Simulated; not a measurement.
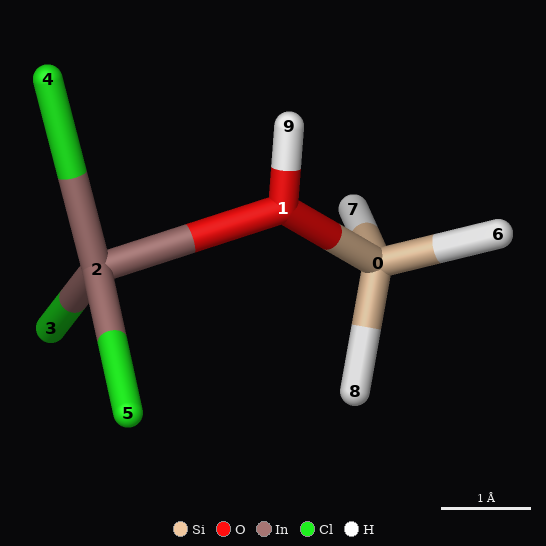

Starting geometry of the run. Atoms are numbered from 0, in the order of the input.

Input file:

```yaml
crystal:
  periodic: [false, false, false]
  atoms:
    - {symbol: Si, position_ang: [0.487016, -1.350002, 0.918390]}
    - {symbol: O, position_ang: [0.711213, 0.090770, 0.053453]}
    - {symbol: In, position_ang: [-0.861619, 1.429489, -0.900752]}
    - {symbol: Cl, position_ang: [-2.338193, -0.281516, -1.421298]}
    - {symbol: Cl, position_ang: [0.679801, 2.121428, -2.497897]}
    - {symbol: Cl, position_ang: [-1.417527, 2.853860, 0.828919]}
    - {symbol: H, position_ang: [1.657389, -1.510770, 1.811751]}
    - {symbol: H, position_ang: [0.393556, -2.484437, -0.025629]}
    - {symbol: H, position_ang: [-0.764829, -1.131964, 1.665557]}
    - {symbol: H, position_ang: [1.536392, 0.211840, -0.429594]}
basis:
  gaussian: {orbitals: def2-SVP}
hamiltonian: {xc: {name: PBE}}
correlation: {method: rpa}
md: {timestep: 0.5 fs, n_steps: 30, ensemble: nve, temperature: 1000, initial_velocities: maxwell_boltzmann, seed: 288}
```

Command:

```sh
dft run in.yaml --threads 4 --pin off --events-out ev --progress --plain --max-ram 11315MiB
```

Output:

```
Error: forces are implemented only for Hartree–Fock and Kohn–Sham states of molecules, for MP2, coupled cluster and FCI on these and for active spaces without a correction or with SC-NEVPT2: ask for no forces
```

The program refused the input.

The calculation behind this (10 atoms in its input) lasted 0.05 s of wall time on 4 threads of Arm Neoverse V2. The host was shared with other jobs. The program was a development build.
